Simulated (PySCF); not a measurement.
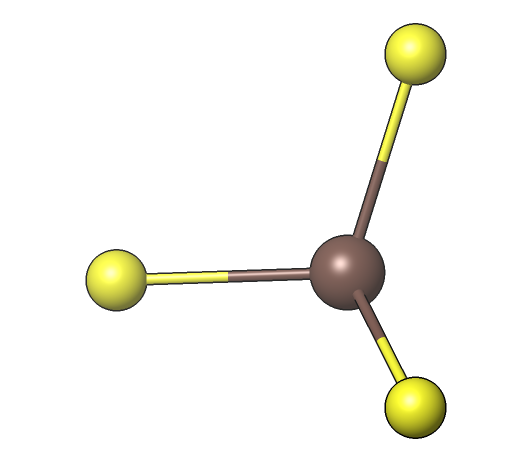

The picture shows a molecular structure as a ball-and-stick model. Colours: astatine brown, sulfur yellow.

Charge −1, singlet. The geometry was computed by an optimisation with PBE0/def2-SVPD with core potentials.

Description:

The species is S₃At⁻. The point group is C3v. Coordination: 1 At trigonal pyramidal.

Time and hardware: the run behind this (4 atoms in its input) took 36 s of wall time on 2 threads of Arm Neoverse V2. The host was shared with other jobs.
